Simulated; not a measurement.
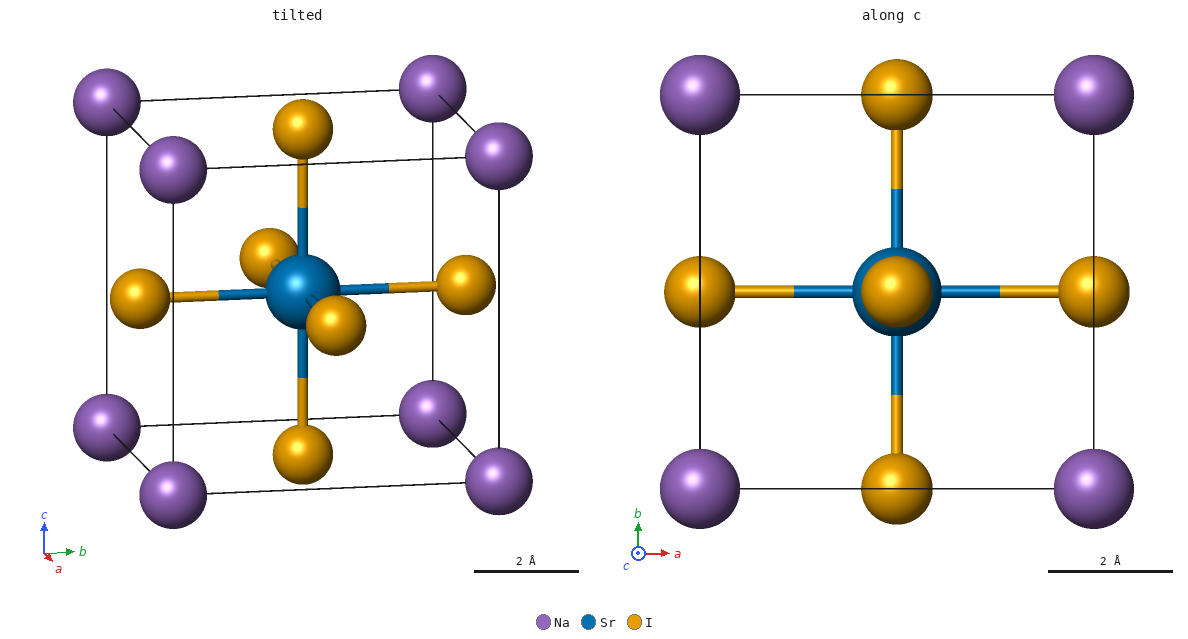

We look at a ball-and-stick model of the crystal slightly off an axis and along the c axis. Thin lines show the conventional unit cell, with boundary atoms drawn in all their periodic places.

NaSrI₃, cubic perovskite, space group Pm-3m (No. 221), a = 6.398 Å, b = 6.398 Å, c = 6.398 Å, α = 90.00°, β = 90.00°, γ = 90.00°. Starting structure: a structure type filled with these elements by a generator (whether the compound takes this form wasn't checked). Earlier steps of the study may have refined or changed the cell and positions. It was the input of a calculation with the program.

This one geometry was computed with an electronic-structure code (DFT, plane waves, PAW) at three levels of theory: r2SCAN, PBE and HSE06. It was relaxed beforehand with r2SCAN.

Q: How does the band gap change with the level of theory?

A: PBE: a gap of 2.39 eV, indirect; r2SCAN: a gap of 3.10 eV, indirect; HSE06: a gap of 3.34 eV, indirect.

Q: Collect the results in a table.

A:
| level | cutoff (eV) | k-mesh of the run's cell | gap (eV) | pressure (GPa) |
| --- | --- | --- | --- | --- |
| r2SCAN | 500 | 4×4×4 | 3.10 | 0.0 |
| PBE | 420 | 4×4×4 | 2.39 | 0.1 |
| HSE06 | 420 | 2×2×2 | 3.34 | 0.2 |

Gaps are taken on the k-mesh, the band path or extra points of each run.

Wall times with 5 atoms in the input: PBE single point, 12 s; r2SCAN single point, 28 s; HSE06 single point, 3.4 min. They ran on 2 threads (processor not recorded). Launch command: `dft run input.yaml --threads 2 --pin off --max-ram 2211MiB --backend cpu --events-out ev --progress --plain --runs-dir out`. Each time covers all that its run computed. The program was a development build.
